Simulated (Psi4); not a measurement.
# Frequency calculation, with input and output: C₂H₃N (part 1 of 3)

- system: C₂H₃N, multiplicity 3, SMILES C=C[N]
- method: SVWN-RPA/pcseg-1, UKS (Psi4 1.11)

The geometry was optimised with SVWN-RPA/pcseg-1.

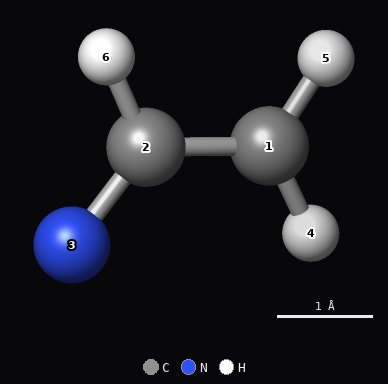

Figure 1. The structure as given in the input (ball-and-stick view, seen at a tilt; atoms are numbered from 1 in the order of the input).

Input (c2h3n.dat):
```
memory 1.6 GB

molecule {
  0 3
  C
  C 1 r2
  N 2 r3 1 a3
  H 1 r4 2 a4 3 d4
  H 1 r5 4 a5 2 d5
  H 2 r6 3 a6 1 d6

  r2 = 1.392051
  r3 = 1.289904
  a3 = 125.49758
  r4 = 1.098205
  a4 = 119.72534
  d4 = -0.0017
  r5 = 1.097243
  a5 = 119.45841
  d5 = -179.99912
  r6 = 1.118232
  a6 = 116.46673
  d6 = 179.99661
  units angstrom
}

set basis pcseg-1
set reference uks
set t 298.15
set rotational_symmetry_number 1

energy_value = frequency("svwn")
print_variables()
```

Launch command:
```bash
psi4 -n 1 c2h3n.dat c2h3n.out
```

The program's output:
```
Psi4 1.11 release

gradient() will perform analytic gradient computation.

   => Loading Basis Set <=

    Name: PCSEG-1
    Role: ORBITAL
    Keyword: BASIS

         ---------------------------------------------------------
                                   SCF
                              UKS Reference
                        1 Threads,   1525 MiB Core
         ---------------------------------------------------------

  ==> Geometry <==

    Molecular point group: c1
    Full point group: C1

    Geometry (in Angstrom), charge = 0, multiplicity = 3:

       Center              X                  Y                   Z               Mass
    ------------   -----------------  -----------------  -----------------  -----------------
         C            0.000001807119     0.334471759879    -1.157868575996    12.000000000000
         C            0.000001807119     0.334471759879     0.234182424004    12.000000000000
         N            0.000001807119    -0.715690740420     0.983189134376    14.003074004430
         H            0.000030103812    -0.619222974845    -1.702405603372     1.007825032230
         H           -0.000040825965     1.276800109733    -1.719971307081     1.007825032230
         H           -0.000057420709     1.321484806911     0.759775467438     1.007825032230

  Running in c1 symmetry.

  Rotational constants: A =      2.31513  B =      0.39084  C =      0.33439 [cm^-1]
  Rotational constants: A =  69405.82973  B =  11717.11560  C =  10024.73624 [MHz]
  Nuclear repulsion =   58.216166212453317

  Charge       = 0
  Multiplicity = 3
  Electrons    = 22
  Nalpha       = 12
  Nbeta        = 10

  ==> Algorithm <==

  SCF Algorithm Type is DF.
  DIIS enabled.
  MOM disabled.
  Fractional occupation disabled.
  Guess Type is SAD.
  Energy threshold   = 1.00e-08
  Density threshold  = 1.00e-08
  Integral threshold = 1.00e-12

  ==> Primary Basis <==

  Basis Set: PCSEG-1
    Blend: PCSEG-1
    Number of shells: 27
    Number of basis functions: 57
    Number of Cartesian functions: 60
    Spherical Harmonics?: true
    Max angular momentum: 2

  ==> DFT Potential <==

   => LibXC <=

    Version 7.1.2

   => Composite Functional: SVWN <=

    Slater exchange
    Vosko, Wilk & Nusair (VWN5_RPA)

    Deriv               =              1
    GGA                 =          FALSE
    Meta                =          FALSE

    Exchange Hybrid     =          FALSE
    MP2 Hybrid          =          FALSE

   => Exchange Functionals <=

    1.0000         XC_LDA_X

   => Correlation Functionals <=

    1.0000   XC_LDA_C_VWN_RPA

   => LibXC Density Thresholds  <==

    XC_LDA_C_VWN_RPA:  1.00E-15
    XC_LDA_X:  1.00E-15

   => Molecular Quadrature <=

    Radial Scheme          =       TREUTLER
    Pruning Scheme         =           NONE
    Nuclear Scheme         =       TREUTLER

    Blocking Scheme        =         OCTREE
    BS radius alpha        =              1
    Pruning alpha          =              1
    Radial Points          =             75
    Spherical Points       =            302
    Total Points           =         130080
    Total Blocks           =           1032
    Max Points             =            256
    Max Functions          =             57
    Weights Tolerance      =       1.00E-15

   => Loading Basis Set <=

    Name: (PCSEG-1 AUX)
    Role: JKFIT
    Keyword: DF_BASIS_SCF

  ==> Integral Setup <==

  DFHelper Memory: AOs need 0.008 GiB; user supplied 1.069 GiB.
  SCF_SUBTYPE=INCORE selected. In-core MEM_DF algorithm will be used.
  Using in-core AOs.

  ==> MemDFJK: Density-Fitted J/K Matrices <==

    J tasked:                   Yes
    K tasked:                    No
    wK tasked:                   No
    Memory [MiB]:              1094
    Algorithm:                 Core
    Schwarz Cutoff:           1E-12
    Mask sparsity (%):       0.2462
    Fitting Condition:        1E-10

   => Auxiliary Basis Set <=

  Basis Set: (PCSEG-1 AUX)
    Blend: DEF2-UNIVERSAL-JKFIT
    Number of shells: 93
    Number of basis functions: 281
    Number of Cartesian functions: 331
    Spherical Harmonics?: true
    Max angular momentum: 4

  Cached 100.0% of DFT collocation blocks in 0.048 [GiB].

  Minimum eigenvalue in the overlap matrix is 4.7849038876E-03.
  Reciprocal condition number of the overlap matrix is 9.8564966043E-04.
    Using symmetric orthogonalization.

  ==> Pre-Iterations <==

  SCF Guess: Superposition of Atomic Densities via on-the-fly atomic UHF (no occupation information).

   -------------------------
    Irrep   Nso     Nmo
   -------------------------
     A         57      57
   -------------------------
    Total      57      57
   -------------------------

  ==> Iterations <==

                           Total Energy        Delta E     RMS |[F,P]|

   @DF-UKS iter SAD:  -131.31797337538626   -1.31318e+02   0.00000e+00
   @DF-UKS iter   1:  -131.57487630750219   -2.56903e-01   1.20729e-02 ADIIS/DIIS
   @DF-UKS iter   2:  -131.32360741222359    2.51269e-01   1.65817e-02 ADIIS/DIIS
   @DF-UKS iter   3:  -131.79884219961301   -4.75235e-01   5.70569e-03 ADIIS/DIIS
   @DF-UKS iter   4:  -131.85223162545651   -5.33894e-02   1.89278e-03 ADIIS/DIIS
   @DF-UKS iter   5:  -131.85870478788036   -6.47316e-03   3.76135e-04 ADIIS/DIIS
   @DF-UKS iter   6:  -131.85889927969080   -1.94492e-04   1.96472e-04 ADIIS/DIIS
   @DF-UKS iter   7:  -131.85896580680927   -6.65271e-05   3.59270e-05 DIIS
   @DF-UKS iter   8:  -131.85896852496239   -2.71815e-06   8.25987e-06 DIIS
   @DF-UKS iter   9:  -131.85896868362397   -1.58662e-07   1.84893e-06 DIIS
   @DF-UKS iter  10:  -131.85896869138554   -7.76157e-09   2.43409e-07 DIIS
   @DF-UKS iter  11:  -131.85896869150474   -1.19201e-10   3.53715e-08 DIIS
   @DF-UKS iter  12:  -131.85896869150727   -2.52953e-12   8.65401e-09 DIIS
  Energy and wave function converged.

  ==> Post-Iterations <==

   Electrons on quadrature grid:
      Nalpha   =   12.0000043636 ; deviation = 4.364e-06
      Nbeta    =   10.0000041794 ; deviation = 4.179e-06
      Ntotal   =   22.0000085430 ; deviation = 8.543e-06

   @Spin Contamination Metric:   1.191213974E-02
   @S^2 Expected:                2.000000000E+00
   @S^2 Observed:                2.011912140E+00
   @S   Expected:                1.000000000E+00
   @S   Observed:                1.000000000E+00

    Orbital Energies [Eh]
    ---------------------

    Alpha Occupied:

       1A    -13.910403     2A     -9.844824     3A     -9.841326
       4A     -0.859318     5A     -0.695094     6A     -0.533675
       7A     -0.466077     8A     -0.407572     9A     -0.369805
      10A     -0.347948    11A     -0.247106    12A     -0.236992

    Alpha Virtual:

      13A     -0.045696    14A      0.012510    15A      0.030452
      16A      0.077312    17A      0.156345    18A      0.195305
      19A      0.337249    20A      0.349910    21A      0.397886
      22A      0.409905    23A      0.418271    24A      0.489188
      25A      0.534132    26A      0.548102    27A      0.574810
      28A      0.623123    29A      0.636323    30A      0.680881
      31A      0.848436    32A      0.907599    33A      1.206251
      34A      1.208391    35A      1.243499    36A      1.361192
      37A      1.593853    38A      1.647419    39A      1.681610
      40A      1.747619    41A      1.765509    42A      1.781486
      43A      1.857341    44A      1.895815    45A      1.963721
      46A      2.070859    47A      2.179565    48A      2.218508
      49A      2.373391    50A      2.379939    51A      2.474983
      52A      2.513710    53A      2.708876    54A      2.785839
      55A      2.909408    56A      3.149453    57A      3.319006

    Beta Occupied:

       1A    -13.881468     2A     -9.847590     3A     -9.829736
       4A     -0.824391     5A     -0.667582     6A     -0.519263
       7A     -0.449326     8A     -0.391972     9A     -0.341923
      10A     -0.314802

    Beta Virtual:

      11A     -0.183857    12A     -0.171769    13A     -0.019705
      14A      0.020539    15A      0.037591    16A      0.083432
      17A      0.170415    18A      0.202796    19A      0.355908
      20A      0.362851    21A      0.419623    22A      0.426741
      23A      0.433887    24A      0.505112    25A      0.546526
      26A      0.558073    27A      0.601012    28A      0.647864
      29A      0.667040    30A      0.725959    31A      0.865287
      32A      0.919878    33A      1.223095    34A      1.247169
      35A      1.265013    36A      1.376153    37A      1.610531
      38A      1.661567    39A      1.703354    40A      1.779278
      41A      1.794885    42A      1.821474    43A      1.893175
      44A      1.959484    45A      1.987748    46A      2.089886
      47A      2.198449    48A      2.240915    49A      2.393790
      50A      2.401127    51A      2.490376    52A      2.539989
      53A      2.736777    54A      2.804647    55A      2.920769
      56A      3.162397    57A      3.332879

    Final Occupation by Irrep:
              A
    DOCC [    10 ]
    SOCC [     2 ]
    NA   [    12 ]
    NB   [    10 ]

  @DF-UKS Final Energy:  -131.85896869150727

   => Energetics <=

    Nuclear Repulsion Energy =             58.2161662124533166
    One-Electron Energy =                -292.9330010205453618
    Two-Electron Energy =                 120.8086768697794611
    DFT Exchange-Correlation Energy =     -17.9508107531946877
    Empirical Dispersion Energy =           0.0000000000000000
    VV10 Nonlocal Energy =                  0.0000000000000000
    Total Energy =                       -131.8589686915072718

  UHF NO Occupations:
  HONO-2 :   10  A 1.9954351
  HONO-1 :   11  A 1.0000000
  HONO-0 :   12  A 1.0000000
  LUNO+0 :   13  A 0.0045649
  LUNO+1 :   14  A 0.0004995
  LUNO+2 :   15  A 0.0002928
  LUNO+3 :   16  A 0.0002616

Computation Completed

Properties will be evaluated at   0.000000,   0.000000,   0.000000 [a0]

Properties computed using the SCF density matrix

 Multipole Moments:

 ------------------------------------------------------------------------------------
     Multipole            Electronic (a.u.)      Nuclear  (a.u.)        Total (a.u.)
 ------------------------------------------------------------------------------------

 L = 1.  Multiply by 2.5417464519 to convert [e a0] to [Debye]
 Dipole X            :          0.0000431           -0.0000639           -0.0000208
 Dipole Y            :         -1.0805262            1.8573889            0.7768627
 Dipole Z            :          1.8042468           -2.4989633           -0.6947164
 Magnitude           :                                                    1.0421835

 ------------------------------------------------------------------------------------

	total time  =          2 seconds =       0.03 minutes

         ------------------------------------------------------------
                                   SCF GRAD
         ------------------------------------------------------------

  ==> Geometry <==

    Molecular point group: c1
    Full point group: C1

    Geometry (in Angstrom), charge = 0, multiplicity = 3:

       Center              X                  Y                   Z               Mass
    ------------   -----------------  -----------------  -----------------  -----------------
         C            0.000001807119     0.334471759879    -1.157868575996    12.000000000000
         C            0.000001807119     0.334471759879     0.234182424004    12.000000000000
         N            0.000001807119    -0.715690740420     0.983189134376    14.003074004430
         H            0.000030103812    -0.619222974845    -1.702405603372     1.007825032230
         H           -0.000040825965     1.276800109733    -1.719971307081     1.007825032230
         H           -0.000057420709     1.321484806911     0.759775467438     1.007825032230

  Nuclear repulsion =   58.216166212453317

  ==> Basis Set <==

  Basis Set: PCSEG-1
    Blend: PCSEG-1
    Number of shells: 27
    Number of basis functions: 57
    Number of Cartesian functions: 60
    Spherical Harmonics?: true
    Max angular momentum: 2

  ==> DFJKGrad: Density-Fitted SCF Gradients <==

    Gradient:                    1
    J tasked:                  Yes
    K tasked:                   No
    wK tasked:                  No
    Integrals threads:           1
    Memory [MiB]:             1144
    Schwarz Cutoff:          1E-12
    Fitting Condition:       1E-10

   => Auxiliary Basis Set <=

  Basis Set: (PCSEG-1 AUX)
    Blend: DEF2-UNIVERSAL-JKFIT
    Number of shells: 93
    Number of basis functions: 281
    Number of Cartesian functions: 331
    Spherical Harmonics?: true
    Max angular momentum: 4

  ==> DFT Potential <==

   => LibXC <=

    Version 7.1.2

   => Composite Functional: SVWN <=

    Slater exchange
    Vosko, Wilk & Nusair (VWN5_RPA)

    Deriv               =              1
    GGA                 =          FALSE
    Meta                =          FALSE

    Exchange Hybrid     =          FALSE
    MP2 Hybrid          =          FALSE

   => Exchange Functionals <=

    1.0000         XC_LDA_X

   => Correlation Functionals <=

    1.0000   XC_LDA_C_VWN_RPA

   => LibXC Density Thresholds  <==

    XC_LDA_C_VWN_RPA:  1.00E-15
    XC_LDA_X:  1.00E-15

   => Molecular Quadrature <=

    Radial Scheme          =       TREUTLER
    Pruning Scheme         =           NONE
    Nuclear Scheme         =       TREUTLER

    Blocking Scheme        =         OCTREE
    BS radius alpha        =              1
    Pruning alpha          =              1
    Radial Points          =             75
    Spherical Points       =            302
    Total Points           =         130080
    Total Blocks           =           1032
    Max Points             =            256
    Max Functions          =             57
    Weights Tolerance      =       1.00E-15

  -Total Gradient:
     Atom            X                  Y                   Z
    ------   -----------------  -----------------  -----------------
       1       -0.000000470989    -0.000023127224    -0.000008037666
       2        0.000004136302     0.000049100418    -0.000067009963
       3       -0.000001566312    -0.000025289061     0.000063241908
       4       -0.000000216223     0.000004798961     0.000017153905
       5       -0.000000433668     0.000001971013     0.000022042655
       6       -0.000001451645     0.000001112910     0.000003620455

	total time  =          1 seconds =       0.02 minutes

  Based on options and gradient (rms=2.69E-05), recommend projecting translations and projecting rotations.
hessian() will perform analytic frequency computation.

   => Loading Basis Set <=

    Name: PCSEG-1
    Role: ORBITAL
    Keyword: BASIS

         ---------------------------------------------------------
                                   SCF
                              UKS Reference
                        1 Threads,   1525 MiB Core
         ---------------------------------------------------------

  ==> Geometry <==

    Molecular point group: c1
    Full point group: C1

    Geometry (in Angstrom), charge = 0, multiplicity = 3:

       Center              X                  Y                   Z               Mass
    ------------   -----------------  -----------------  -----------------  -----------------
         C            0.000001807119     0.334471759879    -1.157868575996    12.000000000000
         C            0.000001807119     0.334471759879     0.234182424004    12.000000000000
         N            0.000001807119    -0.715690740420     0.983189134376    14.003074004430
         H            0.000030103812    -0.619222974845    -1.702405603372     1.007825032230
         H           -0.000040825965     1.276800109733    -1.719971307081     1.007825032230
         H           -0.000057420709     1.321484806911     0.759775467438     1.007825032230

  Running in c1 symmetry.

  Rotational constants: A =      2.31513  B =      0.39084  C =      0.33439 [cm^-1]
  Rotational constants: A =  69405.82973  B =  11717.11560  C =  10024.73624 [MHz]
  Nuclear repulsion =   58.216166212453317

  Charge       = 0
  Multiplicity = 3
  Electrons    = 22
  Nalpha       = 12
  Nbeta        = 10

  ==> Algorithm <==
```

Time and hardware: the Psi4 run behind this (6 atoms in its input) needed 45 s of wall time on one thread of Intel Xeon Platinum 8581C (Emerald Rapids). The host was shared with other jobs, which can slow a run.
